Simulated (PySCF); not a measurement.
C4H9NOSi2 (SMILES [H]/N=C\C(C=O)=C/[SiH2][SiH3])

```xyz
17

N    -1.7486    1.9088   -0.8205
C    -0.9626    0.9650   -0.5615
C    -1.2236   -0.3023    0.1387
C    -2.5824   -0.5926    0.6217
O    -3.5403    0.1370    0.5589
C    -0.2403   -1.1970    0.3620
Si    1.5863   -1.0278   -0.0841
Si    2.5169    0.7479    1.0881
H    -2.7081    1.7680   -0.5034
H     0.0699    1.0882   -0.8936
H    -2.6719   -1.5998    1.0806
H    -0.5211   -2.0932    0.9059
H     1.6658   -0.9018   -1.5445
H     2.1546   -2.3440    0.2383
H     1.5231    1.4126    1.9343
H     3.0642    1.7443    0.1661
H     3.6111    0.2990    1.9526
```

Geometry: GFN2-xTB.

These are results of PySCF, CAM-B3LYP/def2-SVPD, SCF density, gas phase, not measurements.

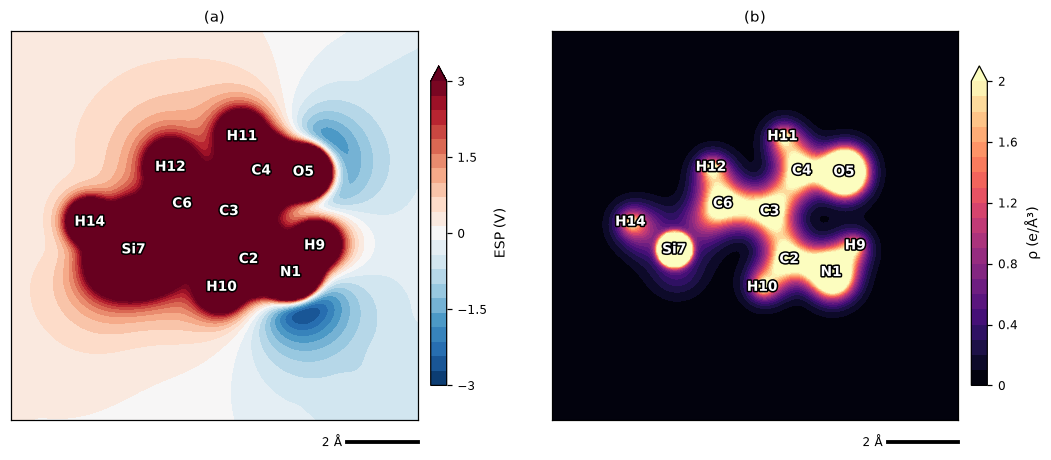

Figure 1. (a) electrostatic potential; (b) total electron density on the plane of atoms C2, C3 and C4.

**What do the fields say about this system?**

- Atoms in the plane: N, C, O, Si and H.
- C–O (1.21 Å): the density is about 3.4 e/Å³ at the midpoint.
- C–N (1.26 Å): ρ at the midpoint is about 2.9 e/Å³.
- C–C (1.35 Å): the density is about 2.3 e/Å³ at the midpoint.
- C–Si (1.89 Å): the density is about 0.93 e/Å³ at the midpoint.
- N–H (1.02 Å): ρ is about 2.9 e/Å³ halfway.
- In this plane, outside the dense part of the molecule, the potential is most negative (−2.7 V) near N1.

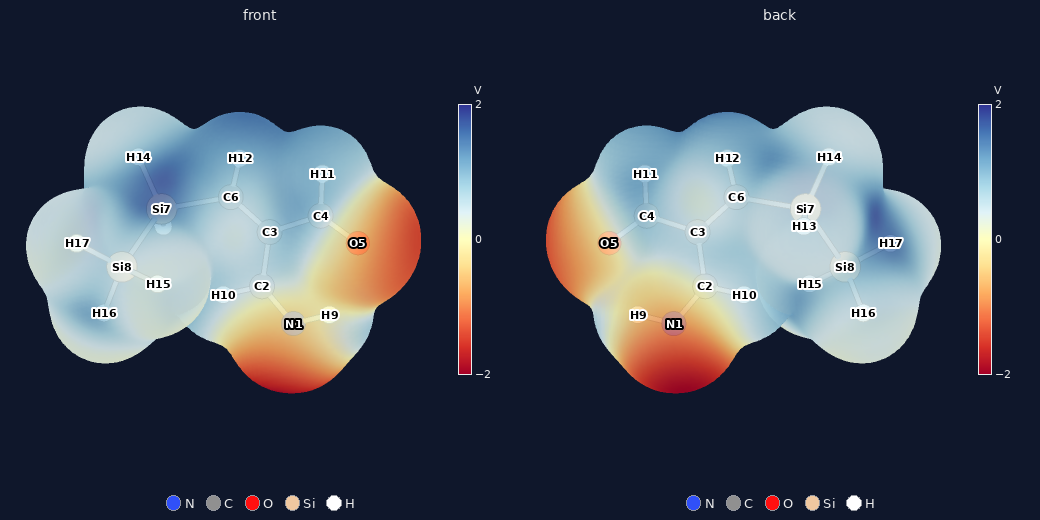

Figure 2. The molecular electrostatic potential painted on the density surface at 0.002 e/bohr³, seen from the front and from behind; the colour scale runs from red (negative) to blue (positive).

**Which sites attract a positive test charge, and which a negative one?**

A positive charge is drawn to the negative regions and a negative charge to the positive ones. The most negative region (about −1.9 V, or −44 kcal/mol for a unit charge) lies over N1, the most positive (about +1.7 V, or +39 kcal/mol for a unit charge) over Si7 and Si8. N1 is a likely acceptor of a hydrogen bond.

**What dipole moment does the calculation give?**

Its dipole moment is 4.50 D.

Timing: the TDDFT CAM-B3LYP/def2-SVPD run behind this (17 atoms in its input) needed 2.3 min (wall time) on one thread of Arm Neoverse N1, with a peak memory of 1.1 GiB. The host was shared, so the time is rough.
